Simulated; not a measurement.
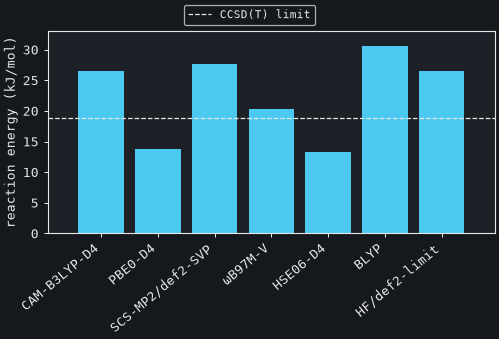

Electronic reaction energy of AlBrF₂ ([F][Al]([F])[Br]) + HCl (Cl) → AlBrClF ([F][Al]([Cl])[Br]) + HF (F) (SMILES in brackets) at several levels (functionals in def2-TZVPP unless a basis is named), isolated molecules at PBE0-D4 triple-zeta geometries, minima by their frequencies, no zero-point or thermal terms. The line is frozen-core CCSD(T) at the basis limit (MP2 extrapolated from triple and quadruple zeta, plus CCSD(T) less MP2 in a smaller set). No dispersion term is added to BLYP. The distance of SCS-MP2/def2-SVP to the limit includes basis error.

Q: Which level comes closest to the line (CCSD(T) limit), and which misses most?

A: Closest ωB97M-V (20.3 kJ/mol), against 18.9 kJ/mol; farthest BLYP (30.6 kJ/mol).

Q: What range do the values span, the line included?

A: From 13.3 kJ/mol (HSE06-D4) to 30.6 kJ/mol (BLYP).

Known limits of this run: no scalar relativity up to krypton; outer-core shells are correlated without core-valence functions, which makes the correlated values less sure.
